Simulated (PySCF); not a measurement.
C9H16O2Si4

The calculation's input:

```
{"job": {"xc": "CAM-B3LYP", "basis": "6-31G*", "kind": "nmr", "pop": true}, "charge": 0, "multiplicity": 1}
C      4.060912     2.508417     0.138494
Si     2.600716     1.822848     1.143466
O      1.162424     2.290411     0.496232
C      2.701941    -0.028432     1.122381
C      2.715136    -1.238135     1.076493
Si     2.530033    -3.080053     0.964347
C      0.731638    -3.237052     0.561564
C     -0.452540    -3.191575     0.312823
Si    -2.253887    -2.914424    -0.040050
C     -2.633826    -3.387416    -1.842610
C     -2.456373    -1.087261     0.195698
C     -2.510469     0.110625     0.363705
Si    -2.553544     1.956571     0.604607
C     -2.410289     2.702896    -1.143051
O     -1.379093     2.461404     1.598675
H      4.101255     2.080134    -0.860686
H      3.993447     3.587911     0.031363
H      5.006450     2.285855     0.622569
H      2.486497     2.377011     2.487395
H      0.935044     2.077042    -0.405495
H      2.844478    -3.709258     2.252373
H      3.362440    -3.604824    -0.127216
H     -3.086652    -3.676374     0.904735
H     -2.000323    -2.839938    -2.535412
H     -3.667214    -3.164483    -2.094398
H     -2.472326    -4.448226    -2.015174
H     -3.771118     2.366505     1.299952
H     -3.295828     2.491851    -1.734149
H     -1.558701     2.301615    -1.688436
H     -2.295309     3.782606    -1.100257
H     -0.446944     2.433236     1.353383
```

Command:

```sh
OMP_NUM_THREADS=1 python ens_run.py task.json out
```

Geometry: GFN2-xTB.

Computed with CAM-B3LYP/6-31G*, SCF density, gas phase, non-relativistic (PySCF).

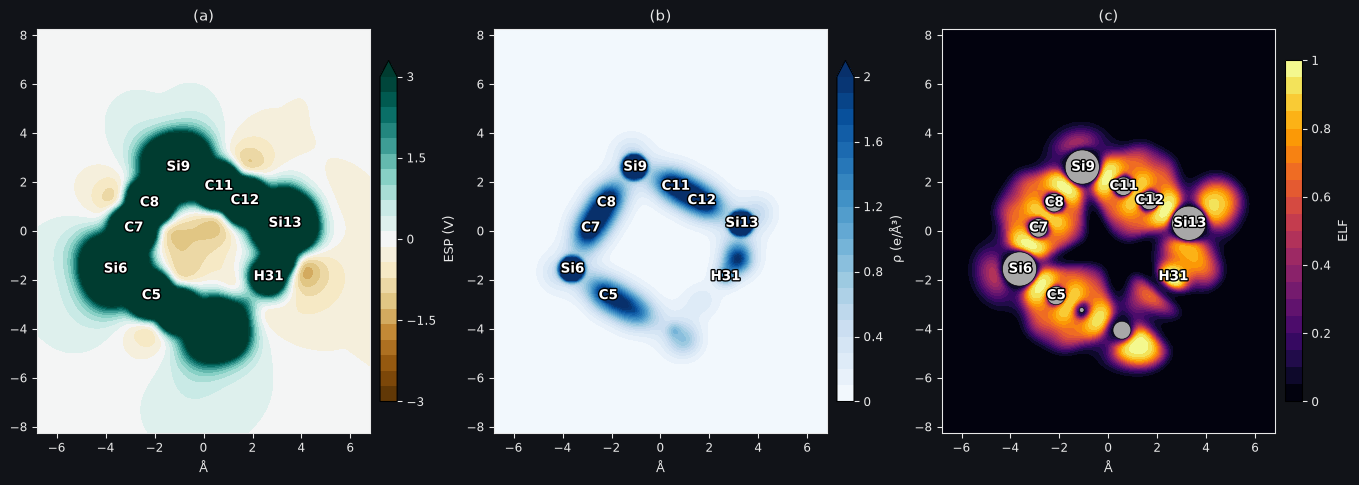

Figure 1. (a) molecular electrostatic potential; (b) total electron density; (c) electron localisation function on the plane of atoms C8, Si9 and C11. Grey discs cover the atomic cores in the ELF map.

### Read the bonding off the picture.

- Atoms in the plane: C, Si and H.
- C–C (1.21 Å): ρ at the midpoint is about 2.8 e/Å³; the ELF peaks at about 0.90 between the atoms (a short, multiple covalent bond).
- C–Si (1.85 Å): ρ is about 0.95 e/Å³ halfway; the ELF peaks at about 0.95 between the atoms, as expected for a covalent bond.
- In this plane, outside the dense part of the molecule, the potential is most negative (−1.4 V) near O15, which lies off the plane.

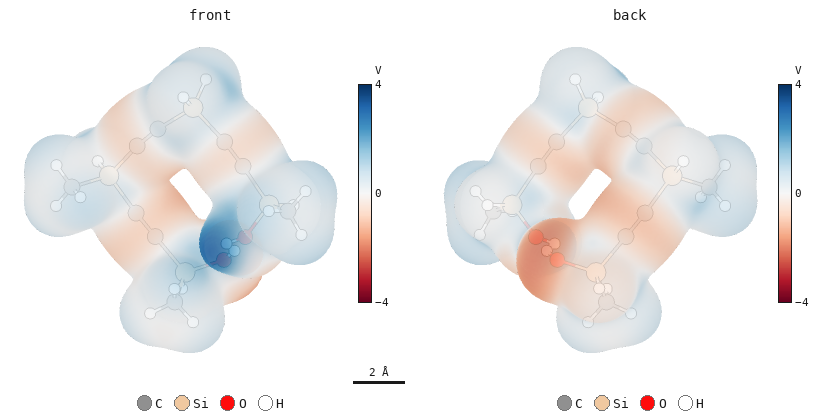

Figure 2. The electrostatic potential painted on the density surface at 0.002 e/bohr³, seen from the front and from behind; red is negative and blue positive.

### Where is the surface potential most negative and most positive?

The most negative region (about −1.9 V) lies over O15, the most positive (about +2.9 V) over H20. O15 is a likely acceptor of a hydrogen bond.

### What dipole moment does the calculation give?

Its dipole moment is 4.24 D.

The CAM-B3LYP/6-31G* NMR shielding run behind this (31 atoms in its input) took 3.3 min of wall time on one thread of Arm Neoverse V1, with a peak memory of 1.8 GiB. The host was shared, so the time is rough.
